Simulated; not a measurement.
```yaml
crystal:
  lattice:
    - [5.82094, 0.00000, 0.00000]
    - [0.00000, 5.82094, 0.00000]
    - [0.00000, 0.00000, 5.82094]
  atoms:
    - { symbol: Ti, position: [0.00000, 0.00000, 0.00000] }
    - { symbol: Si, position: [0.20048, 0.50000, 0.50000] }
    - { symbol: Si, position: [0.50000, 0.20048, 0.50000] }
    - { symbol: Si, position: [0.79952, 0.50000, 0.50000] }
    - { symbol: Si, position: [0.50000, 0.79952, 0.50000] }
    - { symbol: Si, position: [0.50000, 0.50000, 0.20048] }
    - { symbol: Si, position: [0.50000, 0.50000, 0.79952] }
```

Space group Pm-3m; a structure generated by program, which may or may not match a known phase; spin-polarised.

Computed with DFT PBE, scalar-relativistic, plane waves, PAW.

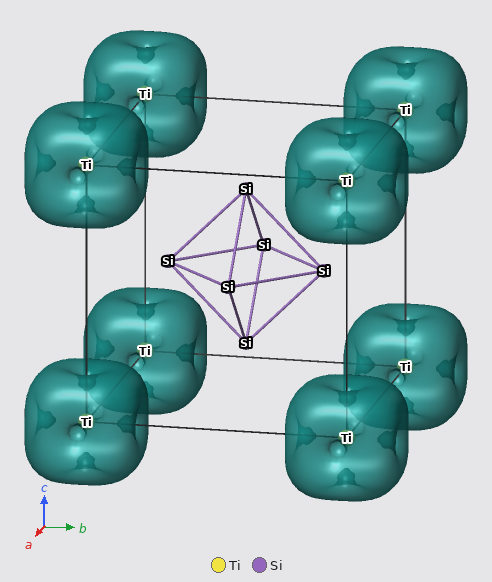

TiSi$_{6}$. Isosurface of the spin density (up minus down) at +0.04 e/Å³ (teal), seen slightly off an axis. Sticks mark near contacts.

Core electrons are frozen (PAW), and the valence fields are smoothed inside the atomic spheres.

Q: Which atoms carry the moments, and with what signs?

A: The largest spin moments sit on Ti: +2.6 μB in one cell of 7 atoms: parallel main moments, as they must be, since the calculation's own cell holds one magnetic site. The cell of the calculation (7 atoms) carries 2.9 μB of net spin moment.

Cost: the PBE cell relaxation behind this (7 atoms in its input) took 6.6 min on one thread of Intel Xeon at 2.5 GHz (Skylake/Cascade Lake), with a peak memory of 0.67 GiB. Command: `dft run input.yaml --threads 1 --pin off --max-ram 2560MiB --backend cpu --events-out ev --progress --plain --runs-dir out`. The host was shared with other jobs. The program was a development build.
